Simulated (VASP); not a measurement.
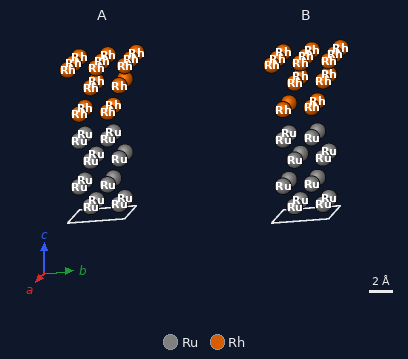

Two geometries of an interface cell of composition Ru4Rh3, drawn at one scale. One is the start of a relaxation, the other its converged end. The picture is a spheres-only view of the 2 × 2 repeat of the cell, outlined in the plane, without the vacuum, seen slightly off an axis.

Theory: VASP 6.6.1, Kohn-Sham DFT of a periodic cell, PBE, VASP PAW PBE potentials, recommended. Settings: plane-wave cutoff 240 eV; k-point mesh 14 × 14 × 1; occupations methfessel-paxton; smearing width 0.1 eV; no spin polarisation.

### Which geometry has the lower energy?

Structure A is the relaxed one. The run lets the atoms move in a fixed cell. 1 atoms are held fixed. A Rh atom moves most: 0.45 Å along the normal (−c). By element the largest moves are Rh 0.45 Å, Ru 0.11 Å. The cell stays as it was. Among the contacts that change: Rh–Ru 2.800 → 2.483 Å, Ru–Ru 2.661 → 2.607 Å, Ru–Ru 2.661 → 2.638 Å, Rh–Rh 2.698 → 2.686 Å. Over 27 geometry steps the energy falls by 0.246 eV per cell of the calculation. The largest force component goes from 0.68 to 0.017 eV/Å.

Time and hardware: the PBE relaxation behind this (7 atoms in its input) took 16 min (wall time) on 2 MPI ranks of Intel Xeon 6975P-C (Granite Rapids). Launch command: `mpirun -np 2 vasp_std > vasp.out`. The host was shared, so the time is rough.
